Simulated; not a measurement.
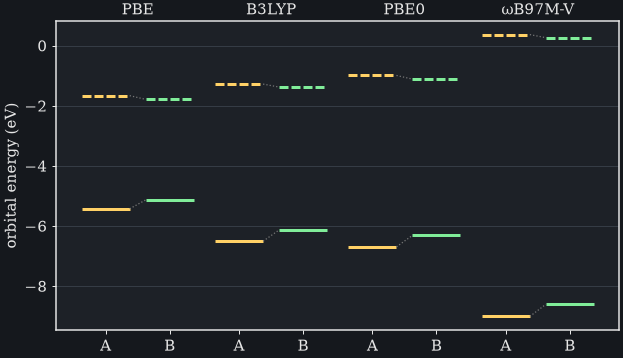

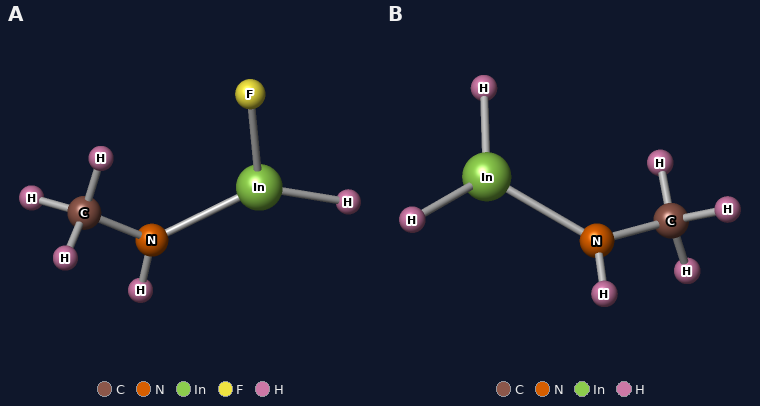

One change: A, CH₅FInN (SMILES C[NH][InH][F]), becomes B, CH₆InN (SMILES C[NH][InH2]). F on In is replaced by H. HOMO (solid) and LUMO (dashed) computed in def2-TZVPP at PBE0-D4/def2-TZVP geometries, both minima by their frequencies, gas phase. Empty levels above zero depend strongly on the basis.

**What does the change do to HOMO and LUMO?**

PBE: the HOMO rises by 0.30 eV, the LUMO falls by 0.12 eV, and the separation goes from 3.76 to 3.34 eV. B3LYP: the HOMO rises by 0.37 eV, the LUMO falls by 0.10 eV, and the separation goes from 5.23 to 4.75 eV. PBE0: the HOMO rises by 0.38 eV, the LUMO falls by 0.12 eV, and the separation goes from 5.70 to 5.20 eV. ωB97M-V: the HOMO rises by 0.40 eV, the LUMO falls by 0.10 eV, and the separation goes from 9.38 to 8.87 eV.

**Do the functionals agree on the effect?**

They agree on the direction for both levels; the HOMO shift lies between 0.30 and 0.40 eV and the LUMO shift between −0.12 and −0.10 eV, while the separations themselves differ by up to 5.6 eV between functionals.

Known limits of this run: core potentials past krypton; spin-orbit coupling is left out, and with In it can shift these values; one conformer of each flexible molecule.
